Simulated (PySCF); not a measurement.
# C5H9FO2: magnetic properties

What do calculations give for the magnetic properties of C5H9FO2 (`CCO[C@H](F)C(C)=O`)?

Programs: PySCF 2.14.0, with routines of our own; each step states its level. All values are computed. Atoms count from 0.

### Step 1. The starting structure

17 atoms, charge 0, multiplicity 1; geometry from: GFN2-xTB.

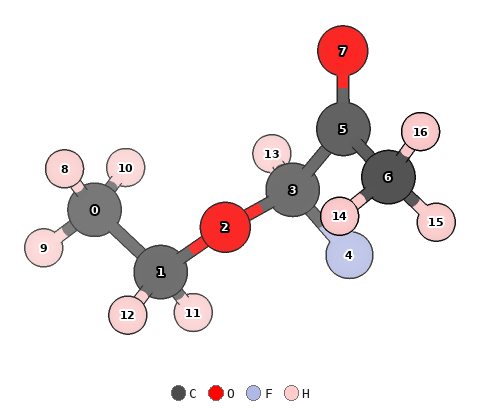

The starting geometry (carbon dark grey, oxygen red, fluorine light blue, hydrogen pink).

### Step 2. Magnetic properties: GIAO B97-2/pcSseg-1

The job: settings as JSON, then the geometry in Å.

```
{"job": {"kind": "mag", "xc": "B97-2", "basis": "pcSseg-1", "isotopologues": 2}, "charge": 0, "multiplicity": 1}
C     -2.576981     0.258908    -0.168302
C     -1.522284    -0.666303     0.424740
O     -0.208721    -0.103002     0.391175
C      0.441125    -0.179019    -0.809239
F      0.855753    -1.491511    -1.037331
C      1.685072     0.732477    -0.732522
C      2.700408     0.263150     0.252859
O      1.757893     1.722910    -1.405512
H     -2.543423     1.225304     0.328254
H     -3.560650    -0.179328    -0.026015
H     -2.418443     0.410145    -1.233511
H     -1.518868    -1.635813    -0.085691
H     -1.715818    -0.827035     1.487426
H     -0.180718     0.084554    -1.678584
H      2.214373     0.164372     1.222173
H      3.050903    -0.725233    -0.039909
H      3.533380     0.957455     0.308421
```

With the program's defaults for keys left out, this is: GIAO B97-2/pcSseg-1 magnetisability, rotational g tensor and spin-rotation constants, non-relativistic, gas phase.

Started as:

```bash
$ OMP_NUM_THREADS=1 python excited_run.py task.json out
```

One launch serves the whole session: the jobs run in the order shown.

What it wrote:

```text
coarse grid: 14272 points
cycle   1  E = -445.7555781484  dE =  1.037e+00  |g| = 1.058e+00  |ddm| = 3.506e+00
cycle   2  E = -445.2317946831  dE =  5.238e-01  |g| = 1.979e+00  |ddm| = 2.371e+00
cycle   3  E = -445.9460842207  dE = -7.143e-01  |g| = 2.777e-01  |ddm| = 1.851e+00
cycle   4  E = -445.9600991561  dE = -1.401e-02  |g| = 9.748e-02  |ddm| = 2.604e-01
cycle   5  E = -445.9615858970  dE = -1.487e-03  |g| = 2.533e-02  |ddm| = 7.653e-02
cycle   6  E = -445.9617139849  dE = -1.281e-04  |g| = 6.482e-03  |ddm| = 1.999e-02
cycle   7  E = -445.9617212422  dE = -7.257e-06  |g| = 2.242e-03  |ddm| = 5.267e-03
final grid: 138408 points
cycle   8  E = -446.0328672280  dE = -7.016e-05  |g| = 1.303e-02  |ddm| = 2.908e-02
cycle   9  E = -446.0328144017  dE =  5.283e-05  |g| = 2.195e-02  |ddm| = 2.251e-02
cycle  10  E = -446.0328926451  dE = -7.824e-05  |g| = 1.954e-03  |ddm| = 1.557e-02
cycle  11  E = -446.0328933121  dE = -6.671e-07  |g| = 5.998e-04  |ddm| = 1.572e-03
cycle  12  E = -446.0328933700  dE = -5.789e-08  |g| = 1.596e-04  |ddm| = 5.080e-04
cycle  13  E = -446.0328933751  dE = -5.074e-09  |g| = 4.141e-05  |ddm| = 1.620e-04
cycle  14  E = -446.0328933754  dE = -2.988e-10  |g| = 1.142e-05  |ddm| = 3.713e-05
converged SCF energy = -446.0328933754

Magnetisability tensor (1e-30 J/T^2)
    -1151.66       55.88       17.28
       55.88    -1054.55      -86.37
       17.28      -86.37    -1104.25
isotropic -1103.49   principal values   -1210.93  -1117.46   -982.08
isotropic susceptibility -66.454 1e-6 cm^3/mol

Inertial axes            a          b          c
rot. const./GHz      3.3502     1.2430     1.1108
chi total           -67.541    -64.019    -67.801
chi diamagnetic    -444.690  -1084.071  -1185.384
chi paramagnetic    377.149   1020.052   1117.583
quadrupole/D A        7.404     -8.150      0.746
g nuclear            0.5600     0.5865     0.5742
g electronic        -0.5936    -0.5957    -0.5832
g total             -0.0336    -0.0092    -0.0089

Spin-rotation constants (kHz, H = +C I.J)
atom  isotope        aa         bb         cc
  4    19F        3.734      0.675      0.887
  8     1H       -0.358     -0.030     -0.076
  9     1H        0.063     -0.138     -0.131
 10     1H       -0.302     -0.132      0.002
 11     1H       -0.331     -0.013     -0.043
 12     1H       -0.293     -0.119      0.035
 13     1H       -0.191     -0.110      0.013
 14     1H       -0.231     -0.134     -0.002
 15     1H       -0.361      0.026     -0.102
 16     1H        0.013     -0.119     -0.113
  0    13C*       0.450      0.150      0.171
  1    13C*       0.534      0.287      0.275
  2    17O*      -0.617     -0.117     -0.145
  3    13C*       1.038      0.302      0.319
  5    13C*       1.697      0.505      0.392
  6    13C*       0.499      0.203      0.158
  7    17O*      -2.021     -0.963     -0.389
* in the singly substituted isotopologue

Isotopologues: g along a, b, c
2H    at 8,9,10,11,12,1    -0.0298    -0.0083    -0.0076
13C   at 0                 -0.0333    -0.0091    -0.0088
```

Wall time 36 s (1 thread of Arm Neoverse V1, shared host); peak memory 0.82 GiB.

In short:

| quantity | value |
| --- | --- |
| magnetisability | -1103·10⁻³⁰ J/T² |
| molar susceptibility | -66.5·10⁻⁶ cm³/mol |
| rotational g (a, b, c) | -0.0336, -0.0092, -0.0089 |

The fields below are evaluated on a grid from the run's orbitals.

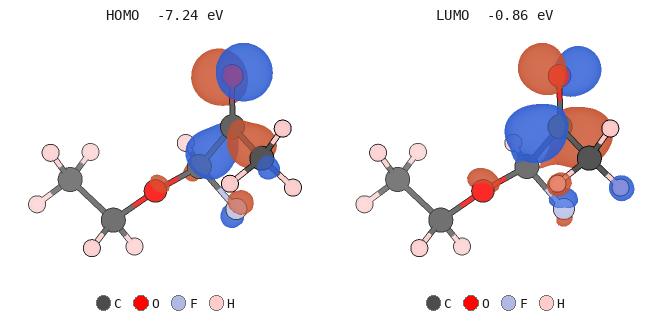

Frontier orbitals at B97-2/pcSseg-1; each surface holds 70 % of the orbital's density, blue and red mark the sign.

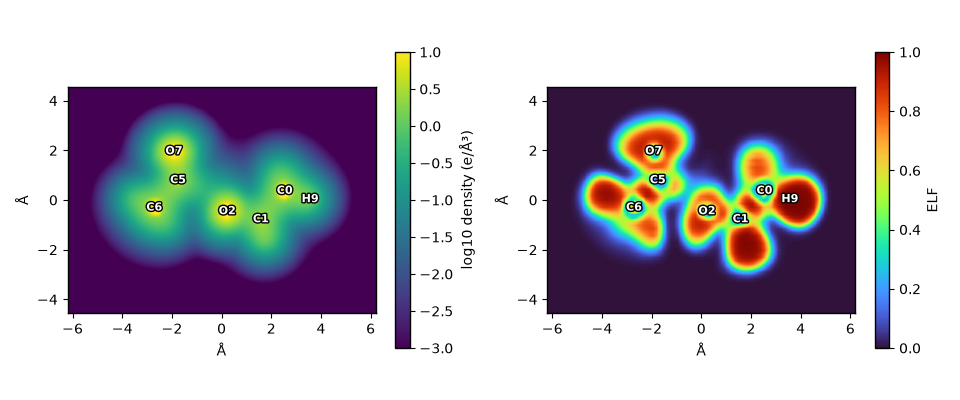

Density (left) and ELF (right) in a plane through or near 7 of the atoms.

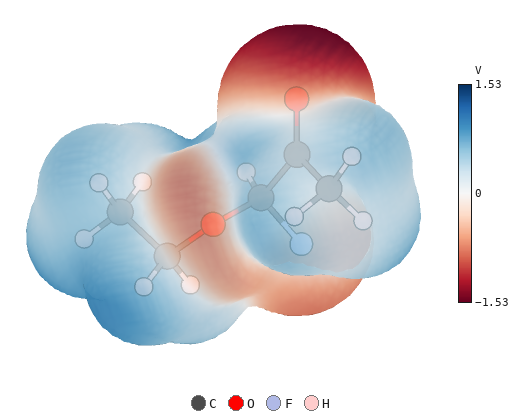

Electrostatic potential on the surface of density 0.002 e/bohr³; red is low, blue high. It runs from -1.53 V near O7 to 1.03 V near H13.

### Step 3. Magnetic properties: GIAO PW91/cc-pVDZ

Settings changed since step 2:

```diff
@@ -1,2 +1,2 @@
-{"job": {"kind": "mag", "xc": "B97-2", "basis": "pcSseg-1", "isotopologues": 2}, "charge": 0, "multiplicity": 1}
+{"job": {"kind": "mag", "xc": "PW91", "basis": "cc-pVDZ"}, "charge": 0, "multiplicity": 1}
 C     -2.576981     0.258908    -0.168302
```

Method: GIAO PW91/cc-pVDZ magnetisability, rotational g tensor and spin-rotation constants, non-relativistic, gas phase.

What it wrote:

```text
coarse grid: 14272 points
cycle   1  E = -445.8126190847  dE =  9.863e-01  |g| = 1.142e+00  |ddm| = 7.797e+00
cycle   2  E = -444.6589623308  dE =  1.154e+00  |g| = 2.621e+00  |ddm| = 5.076e+00
cycle   3  E = -446.0141706836  dE = -1.355e+00  |g| = 4.910e-01  |ddm| = 3.842e+00
cycle   4  E = -446.0636460710  dE = -4.948e-02  |g| = 1.603e-01  |ddm| = 8.246e-01
cycle   5  E = -446.0674178090  dE = -3.772e-03  |g| = 7.247e-02  |ddm| = 2.553e-01
cycle   6  E = -446.0684717605  dE = -1.054e-03  |g| = 1.565e-02  |ddm| = 1.133e-01
cycle   7  E = -446.0685129685  dE = -4.121e-05  |g| = 7.105e-03  |ddm| = 2.536e-02
cycle   8  E = -446.0685225408  dE = -9.572e-06  |g| = 1.558e-03  |ddm| = 9.829e-03
final grid: 138408 points
cycle   9  E = -446.0838759358  dE = -1.722e-05  |g| = 1.863e-02  |ddm| = 8.240e-02
cycle  10  E = -446.0835864460  dE =  2.895e-04  |g| = 4.210e-02  |ddm| = 7.791e-02
cycle  11  E = -446.0839359258  dE = -3.495e-04  |g| = 8.788e-03  |ddm| = 5.441e-02
cycle  12  E = -446.0839517438  dE = -1.582e-05  |g| = 1.048e-03  |ddm| = 1.171e-02
cycle  13  E = -446.0839519261  dE = -1.822e-07  |g| = 3.046e-04  |ddm| = 1.729e-03
cycle  14  E = -446.0839519449  dE = -1.879e-08  |g| = 5.659e-05  |ddm| = 4.671e-04
cycle  15  E = -446.0839519456  dE = -7.270e-10  |g| = 1.561e-05  |ddm| = 1.193e-04
converged SCF energy = -446.0839519456

Magnetisability tensor (1e-30 J/T^2)
    -1122.59       56.01       13.08
       56.01    -1026.03      -96.27
       13.08      -96.27    -1080.92
isotropic -1076.51   principal values   -1186.93  -1097.31   -945.29
isotropic susceptibility -64.829 1e-6 cm^3/mol

Inertial axes            a          b          c
rot. const./GHz      3.3502     1.2430     1.1108
chi total           -65.671    -62.167    -66.649
chi diamagnetic    -442.910  -1083.686  -1184.089
chi paramagnetic    377.239   1021.519   1117.440
quadrupole/D A        6.340     -6.846      0.506
g nuclear            0.5600     0.5865     0.5742
g electronic        -0.5937    -0.5965    -0.5831
g total             -0.0337    -0.0100    -0.0089

Spin-rotation constants (kHz, H = +C I.J)
atom  isotope        aa         bb         cc
  4    19F        3.852      0.706      0.927
  8     1H       -0.366     -0.030     -0.079
  9     1H        0.074     -0.141     -0.133
 10     1H       -0.307     -0.133      0.003
 11     1H       -0.334     -0.010     -0.041
 12     1H       -0.294     -0.119      0.036
 13     1H       -0.188     -0.108      0.015
 14     1H       -0.237     -0.136     -0.002
 15     1H       -0.369      0.029     -0.104
 16     1H        0.010     -0.121     -0.118
  0    13C*       0.406      0.133      0.156
  1    13C*       0.490      0.270      0.259
  2    17O*      -0.602     -0.120     -0.145
  3    13C*       0.993      0.285      0.311
  5    13C*       1.569      0.500      0.371
  6    13C*       0.443      0.186      0.143
  7    17O*      -1.879     -0.927     -0.367
* in the singly substituted isotopologue
```

It took 34 s on 1 thread of Arm Neoverse V1, shared host; peak memory 0.55 GiB.

Key values:

| quantity | value |
| --- | --- |
| magnetisability | -1077·10⁻³⁰ J/T² |
| molar susceptibility | -64.8·10⁻⁶ cm³/mol |
| rotational g (a, b, c) | -0.0337, -0.0100, -0.0089 |

### Step 4. Magnetic properties: GIAO BLYP/6-31G

Settings changed since step 3:

```diff
@@ -1,2 +1,2 @@
-{"job": {"kind": "mag", "xc": "PW91", "basis": "cc-pVDZ"}, "charge": 0, "multiplicity": 1}
+{"job": {"kind": "mag", "xc": "BLYP", "basis": "6-31G", "scf": {"conv": 1e-15, "max_cycle": 55}}, "charge": 0, "multiplicity": 1}
 C     -2.576981     0.258908    -0.168302
```

Level: GIAO BLYP/6-31G magnetisability, rotational g tensor and spin-rotation constants, non-relativistic, gas phase.

What it wrote:

```text
final grid: 138408 points
cycle   1  E = -445.6561649060  dE =  1.090e+00  |g| = 1.211e+00  |ddm| = 3.933e+00
cycle   2  E = -444.2217047814  dE =  1.434e+00  |g| = 2.881e+00  |ddm| = 5.664e+00
cycle   3  E = -445.9002118633  dE = -1.679e+00  |g| = 4.931e-01  |ddm| = 4.848e+00
cycle   4  E = -445.9483497191  dE = -4.814e-02  |g| = 1.959e-01  |ddm| = 7.076e-01
cycle   5  E = -445.9545124150  dE = -6.163e-03  |g| = 7.568e-02  |ddm| = 2.267e-01
cycle   6  E = -445.9557378315  dE = -1.225e-03  |g| = 1.583e-02  |ddm| = 7.843e-02
cycle   7  E = -445.9557846066  dE = -4.678e-05  |g| = 6.425e-03  |ddm| = 1.861e-02
cycle   8  E = -445.9557925827  dE = -7.976e-06  |g| = 1.843e-03  |ddm| = 7.681e-03
cycle   9  E = -445.9557932470  dE = -6.642e-07  |g| = 3.900e-04  |ddm| = 2.227e-03
cycle  10  E = -445.9557932789  dE = -3.190e-08  |g| = 9.792e-05  |ddm| = 5.119e-04
cycle  11  E = -445.9557932813  dE = -2.414e-09  |g| = 2.776e-05  |ddm| = 1.374e-04
cycle  12  E = -445.9557932815  dE = -2.028e-10  |g| = 6.009e-06  |ddm| = 4.323e-05
cycle  13  E = -445.9557932815  dE = -7.049e-12  |g| = 4.418e-06  |ddm| = 1.325e-05
cycle  14  E = -445.9557932815  dE =  2.728e-12  |g| = 3.824e-07  |ddm| = 5.315e-06
cycle  15  E = -445.9557932815  dE = -4.320e-12  |g| = 3.272e-07  |ddm| = 8.917e-07
cycle  16  E = -445.9557932815  dE =  4.093e-12  |g| = 1.402e-07  |ddm| = 3.785e-07
cycle  17  E = -445.9557932815  dE = -6.253e-12  |g| = 7.860e-08  |ddm| = 2.187e-07
cycle  18  E = -445.9557932815  dE =  2.160e-12  |g| = 3.276e-08  |ddm| = 9.586e-08
cycle  19  E = -445.9557932815  dE =  1.478e-12  |g| = 1.381e-08  |ddm| = 2.083e-08
cycle  20  E = -445.9557932815  dE = -1.933e-12  |g| = 8.484e-09  |ddm| = 6.242e-09
cycle  21  E = -445.9557932815  dE = -1.137e-12  |g| = 8.846e-09  |ddm| = 8.105e-09
cycle  22  E = -445.9557932815  dE =  2.274e-13  |g| = 1.099e-08  |ddm| = 8.062e-09
cycle  23  E = -445.9557932815  dE =  1.251e-12  |g| = 9.287e-09  |ddm| = 1.236e-08
cycle  24  E = -445.9557932815  dE = -9.095e-13  |g| = 1.500e-08  |ddm| = 1.256e-08
cycle  25  E = -445.9557932815  dE = -1.705e-12  |g| = 1.317e-08  |ddm| = 1.952e-08
cycle  26  E = -445.9557932815  dE =  6.366e-12  |g| = 1.686e-08  |ddm| = 1.869e-08
cycle  27  E = -445.9557932815  dE = -5.684e-12  |g| = 1.203e-08  |ddm| = 8.986e-09
cycle  28  E = -445.9557932815  dE = -2.274e-13  |g| = 6.859e-09  |ddm| = 6.499e-09
cycle  29  E = -445.9557932815  dE = -6.821e-13  |g| = 4.152e-09  |ddm| = 4.146e-09
cycle  30  E = -445.9557932815  dE = -1.478e-12  |g| = 3.616e-09  |ddm| = 3.435e-09
cycle  31  E = -445.9557932815  dE =  5.457e-12  |g| = 5.262e-09  |ddm| = 3.635e-09
cycle  32  E = -445.9557932815  dE = -4.889e-12  |g| = 5.210e-09  |ddm| = 1.958e-09
cycle  33  E = -445.9557932815  dE =  2.956e-12  |g| = 8.292e-09  |ddm| = 3.112e-09
cycle  34  E = -445.9557932815  dE = -1.592e-12  |g| = 6.358e-09  |ddm| = 4.382e-09
cycle  35  E = -445.9557932815  dE =  1.478e-12  |g| = 3.799e-09  |ddm| = 7.607e-09
cycle  36  E = -445.9557932815  dE =  2.501e-12  |g| = 5.991e-09  |ddm| = 4.158e-09
cycle  37  E = -445.9557932815  dE = -3.865e-12  |g| = 5.908e-09  |ddm| = 1.342e-09
cycle  38  E = -445.9557932815  dE =  5.684e-13  |g| = 4.453e-09  |ddm| = 1.803e-09
cycle  39  E = -445.9557932815  dE = -7.958e-13  |g| = 2.556e-09  |ddm| = 2.257e-09
cycle  40  E = -445.9557932815  dE =  2.387e-12  |g| = 1.258e-09  |ddm| = 2.731e-09
cycle  41  E = -445.9557932815  dE =  0.000e+00  |g| = 2.368e-09  |ddm| = 1.781e-09
converged SCF energy = -445.9557932815

Magnetisability tensor (1e-30 J/T^2)
    -1130.87       56.78       11.70
       56.78    -1020.44      -98.56
       11.70      -98.56    -1081.51
isotropic -1077.61   principal values   -1189.57  -1103.69   -939.57
isotropic susceptibility -64.895 1e-6 cm^3/mol

Inertial axes            a          b          c
rot. const./GHz      3.3502     1.2430     1.1108
chi total           -66.059    -61.877    -66.749
chi diamagnetic    -444.550  -1084.119  -1185.046
chi paramagnetic    378.491   1022.242   1118.297
quadrupole/D A        7.410     -7.825      0.415
g nuclear            0.5600     0.5865     0.5742
g electronic        -0.5957    -0.5970    -0.5836
g total             -0.0357    -0.0104    -0.0093

Spin-rotation constants (kHz, H = +C I.J)
atom  isotope        aa         bb         cc
  4    19F        4.043      0.758      0.969
  8     1H       -0.383     -0.037     -0.084
  9     1H        0.053     -0.149     -0.140
 10     1H       -0.329     -0.141     -0.004
 11     1H       -0.352     -0.019     -0.050
 12     1H       -0.309     -0.126      0.028
 13     1H       -0.213     -0.115      0.005
 14     1H       -0.250     -0.140     -0.007
 15     1H       -0.381      0.023     -0.110
 16     1H       -0.009     -0.127     -0.125
  0    13C*       0.412      0.135      0.158
  1    13C*       0.495      0.268      0.259
  2    17O*      -0.625     -0.131     -0.152
  3    13C*       0.997      0.286      0.309
  5    13C*       1.569      0.491      0.367
  6    13C*       0.460      0.191      0.146
  7    17O*      -1.927     -0.966     -0.376
* in the singly substituted isotopologue
```

It took 43 s on 1 thread of Arm Neoverse V1, shared host; peak memory 0.53 GiB.

Despite a needlessly tight threshold, the SCF converged in 41 cycles.

From this job:

| quantity | value |
| --- | --- |
| magnetisability | -1078·10⁻³⁰ J/T² |
| molar susceptibility | -64.9·10⁻⁶ cm³/mol |
| rotational g (a, b, c) | -0.0357, -0.0104, -0.0093 |

### Step 5. Magnetic properties side by side

| level | ξ (10⁻³⁰ J/T²) | g(a) | g(b) | gap (eV) | functions | time |
| --- | --- | --- | --- | --- | --- | --- |
| GIAO B97-2/pcSseg-1 | -1103 | -0.0336 | -0.0092 | 6.38 | 181 | 36 s |
| GIAO PW91/cc-pVDZ | -1077 | -0.0337 | -0.0100 | 3.89 | 157 | 34 s |
| GIAO BLYP/6-31G | -1078 | -0.0357 | -0.0104 | 3.87 | 90 | 43 s |

### Step 6. What came out

| quantity | value |
| --- | --- |
| magnetisability (step 2, GIAO B97-2/pcSseg-1) | -1103·10⁻³⁰ J/T² |
| molar susceptibility (step 2, GIAO B97-2/pcSseg-1) | -66.5·10⁻⁶ cm³/mol |
| rotational g (a, b, c) (step 2, GIAO B97-2/pcSseg-1) | -0.0336, -0.0092, -0.0089 |
| surface potential, least and greatest | -1.53 V and 1.03 V |
| magnetisability over the levels | -1103 to -1077·10⁻³⁰ J/T² |

**Reading.** At B97-2/pcSseg-1, counted by nearest atom on the grid, the HOMO lies on O7 59 %; C3, C6 about 10 % each, the LUMO on C5 45 %; O7 32 %. The magnetisability spreads by 2.5 % over 3 levels of like cost. Vibrational averaging and real surroundings are missing from these values.
